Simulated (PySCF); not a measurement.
# C6H9OS+: magnetic properties

Aim: compute the magnetic properties of C6H9OS+ (`C=C1CO[C+]1CSC`).

Computed with PySCF 2.14.0 and routines of our own; the level stands in each step. Atoms count from 0.

## 1. The starting structure

17 atoms, charge 1, multiplicity 1; geometry from: GFN2-xTB.

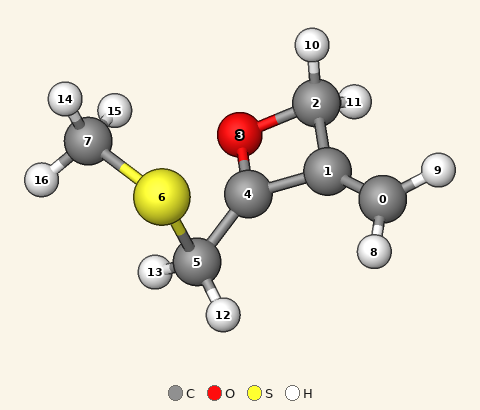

The starting geometry (carbon grey, oxygen red, sulfur yellow, hydrogen white).

## 2. Magnetic properties: GIAO B97-2/pcSseg-1

Job settings and geometry (Å):

```
{"job": {"kind": "mag", "xc": "B97-2", "basis": "pcSseg-1", "isotopologues": 2}, "charge": 1, "multiplicity": 1}
C     -2.609058     0.303461    -0.497376
C     -1.527267    -0.152104     0.108014
C     -1.144301    -0.685008     1.472096
O      0.193202    -0.924904     0.952014
C     -0.131120    -0.413740    -0.245085
C      0.686026    -0.467957    -1.451977
S      1.050060     1.203146    -0.790948
C      2.465713     0.864980     0.272841
H     -2.592401     0.629381    -1.523461
H     -3.549382     0.361155     0.023156
H     -1.136003     0.030807     2.294000
H     -1.617963    -1.617554     1.775424
H      0.157189    -0.422725    -2.396718
H      1.532930    -1.145021    -1.453355
H      2.733961     1.807315     0.743584
H      2.185102     0.137714     1.034275
H      3.296314     0.503085    -0.326393
```

Method: GIAO B97-2/pcSseg-1 magnetisability, rotational g tensor and spin-rotation constants, non-relativistic, gas phase.

Command:

```bash
$ OMP_NUM_THREADS=1 python excited_run.py task.json out
```

One launch serves the whole session: the jobs run in the order shown.

Standard output:

```text
coarse grid: 14808 points
cycle   1  E = -706.8660636643  dE =  1.535e+00  |g| = 6.150e-01  |ddm| = 3.879e+00
cycle   2  E = -706.6803060169  dE =  1.858e-01  |g| = 1.143e+00  |ddm| = 1.405e+00
cycle   3  E = -706.9421923290  dE = -2.619e-01  |g| = 1.151e-01  |ddm| = 9.269e-01
cycle   4  E = -706.9441505632  dE = -1.958e-03  |g| = 6.468e-02  |ddm| = 1.639e-01
cycle   5  E = -706.9450416567  dE = -8.911e-04  |g| = 2.140e-02  |ddm| = 7.573e-02
cycle   6  E = -706.9451509481  dE = -1.093e-04  |g| = 5.705e-03  |ddm| = 2.374e-02
cycle   7  E = -706.9451589961  dE = -8.048e-06  |g| = 9.347e-04  |ddm| = 6.099e-03
final grid: 138552 points
cycle   8  E = -706.9996627336  dE = -6.525e-05  |g| = 5.539e-03  |ddm| = 4.094e-02
cycle   9  E = -706.9996527864  dE =  9.947e-06  |g| = 8.975e-03  |ddm| = 9.964e-03
cycle  10  E = -706.9996673489  dE = -1.456e-05  |g| = 1.151e-03  |ddm| = 7.703e-03
cycle  11  E = -706.9996676017  dE = -2.528e-07  |g| = 4.768e-04  |ddm| = 1.606e-03
cycle  12  E = -706.9996676590  dE = -5.736e-08  |g| = 8.407e-05  |ddm| = 5.392e-04
cycle  13  E = -706.9996676600  dE = -9.686e-10  |g| = 5.357e-05  |ddm| = 1.115e-04
cycle  14  E = -706.9996676607  dE = -6.967e-10  |g| = 7.679e-06  |ddm| = 5.336e-05
converged SCF energy = -706.9996676607

Magnetisability tensor (1e-30 J/T^2)
    -1328.53       22.97      -95.02
       22.97    -1328.87      -28.64
      -95.02      -28.64    -1206.88
isotropic -1288.09   principal values   -1381.40  -1335.21  -1147.66
isotropic susceptibility -77.571 1e-6 cm^3/mol

Inertial axes            a          b          c
rot. const./GHz      3.0351     1.3848     1.1560
chi total           -76.382    -77.310    -79.020
chi diamagnetic    -499.896   -964.818  -1132.826
chi paramagnetic    423.514    887.508   1053.806
quadrupole/D A       16.252     -6.781     -9.472
g nuclear            0.5960     0.5833     0.5790
g electronic        -0.6039    -0.5774    -0.5723
g total             -0.0078     0.0058     0.0067

Spin-rotation constants (kHz, H = +C I.J)
atom  isotope        aa         bb         cc
  8     1H       -0.295      0.080     -0.142
  9     1H        0.153     -0.163     -0.107
 10     1H       -0.368     -0.123      0.043
 11     1H       -0.066     -0.095     -0.095
 12     1H       -0.357     -0.015     -0.117
 13     1H       -0.244     -0.136     -0.067
 14     1H       -0.294     -0.172     -0.016
 15     1H       -0.204     -0.049     -0.153
 16     1H       -0.137     -0.181     -0.071
  0    13C*       1.126      0.535      0.200
  1    13C*       1.103      0.507      0.266
  2    13C*       0.607      0.361      0.286
  3    17O*      -0.635     -0.229     -0.171
  4    13C*       1.099      0.433      0.322
  5    13C*       0.447      0.224      0.213
  6    33S*       0.642      0.184      0.336
  7    13C*       0.457      0.180      0.173
* in the singly substituted isotopologue

Isotopologues: g along a, b, c
2H    at 8,9,10,11,12,1    -0.0064     0.0044     0.0062
13C   at 0                 -0.0076     0.0057     0.0065
```

Wall time 60 s (1 thread of Arm Neoverse N1, shared host); peak memory 0.94 GiB.

From this job:

```
              quantity                    value
       magnetisability         -1288·10⁻³⁰ J/T²
  molar susceptibility       -77.6·10⁻⁶ cm³/mol
rotational g (a, b, c)  -0.0078, 0.0058, 0.0067
```

## 3. Magnetic properties: common gauge origin mPW1PW91/cc-pVDZ in benzene

The job, as its differences from that of step 2:

```diff
@@ -1,2 +1,2 @@
-{"job": {"kind": "mag", "xc": "B97-2", "basis": "pcSseg-1", "isotopologues": 2}, "charge": 1, "multiplicity": 1}
+{"job": {"kind": "mag", "xc": "mPW1PW91", "basis": "cc-pVDZ", "gauge": [0, 0, 0], "solvent": "benzene"}, "charge": 1, "multiplicity": 1}
 C     -2.609058     0.303461    -0.497376
```

With the program's defaults for keys left out, this is: common gauge origin mPW1PW91/cc-pVDZ magnetisability, non-relativistic, IEF-PCM benzene.

Standard output:

```text
coarse grid: 14808 points
cycle   1  E = -707.0603723039  dE =  1.586e+00  |g| = 5.855e-01  |ddm| = 7.688e+00
cycle   2  E = -706.9174635369  dE =  1.429e-01  |g| = 1.027e+00  |ddm| = 2.184e+00
cycle   3  E = -707.1337499765  dE = -2.163e-01  |g| = 9.140e-02  |ddm| = 1.377e+00
cycle   4  E = -707.1350402345  dE = -1.290e-03  |g| = 4.864e-02  |ddm| = 1.848e-01
cycle   5  E = -707.1355611407  dE = -5.209e-04  |g| = 1.453e-02  |ddm| = 8.666e-02
cycle   6  E = -707.1356105433  dE = -4.940e-05  |g| = 4.440e-03  |ddm| = 2.696e-02
cycle   7  E = -707.1356156427  dE = -5.099e-06  |g| = 6.137e-04  |ddm| = 8.009e-03
final grid: 138552 points
cycle   8  E = -707.1498473918  dE = -2.522e-05  |g| = 8.386e-03  |ddm| = 6.489e-02
cycle   9  E = -707.1498339276  dE =  1.346e-05  |g| = 1.141e-02  |ddm| = 3.287e-02
cycle  10  E = -707.1498646738  dE = -3.075e-05  |g| = 1.445e-03  |ddm| = 1.886e-02
cycle  11  E = -707.1498651068  dE = -4.330e-07  |g| = 2.122e-04  |ddm| = 2.183e-03
cycle  12  E = -707.1498651174  dE = -1.056e-08  |g| = 1.003e-04  |ddm| = 6.022e-04
cycle  13  E = -707.1498651200  dE = -2.573e-09  |g| = 2.868e-05  |ddm| = 2.286e-04
cycle  14  E = -707.1498651202  dE = -1.903e-10  |g| = 8.707e-06  |ddm| = 5.848e-05
converged SCF energy = -707.1498651202

Magnetisability tensor (1e-30 J/T^2)
    -3952.00     1104.23     -662.49
     1104.23    -5855.21     -691.91
     -662.49     -691.91    -6284.28
isotropic -5363.83   principal values   -6802.75  -6102.13  -3186.61
isotropic susceptibility -323.018 1e-6 cm^3/mol

Inertial axes            a          b          c
rot. const./GHz      3.0351     1.3848     1.1560
chi total          -196.106   -369.030   -403.917
chi diamagnetic    -498.964   -964.530  -1132.759
chi paramagnetic    302.858    595.500    728.842
quadrupole/D A       15.398     -6.541     -8.857
```

It took 29 s on 1 thread of Arm Neoverse N1, shared host; peak memory 0.87 GiB.

A normal end doesn't make this result sound: a common gauge origin replaces GIAOs, so the magnetic properties depend on where the origin lies.

## 4. Summary of results

| quantity | value |
| --- | --- |
| magnetisability (step 2, GIAO B97-2/pcSseg-1) | -1288·10⁻³⁰ J/T² |
| molar susceptibility (step 2, GIAO B97-2/pcSseg-1) | -77.6·10⁻⁶ cm³/mol |
| rotational g (a, b, c) (step 2, GIAO B97-2/pcSseg-1) | -0.0078, 0.0058, 0.0067 |
| runs | 0 failed, 1 ended on unsound input |

**Reading.** For an ion, the motion of the centre of mass in the field is left out. Vibrational averaging and real surroundings are missing from these values.
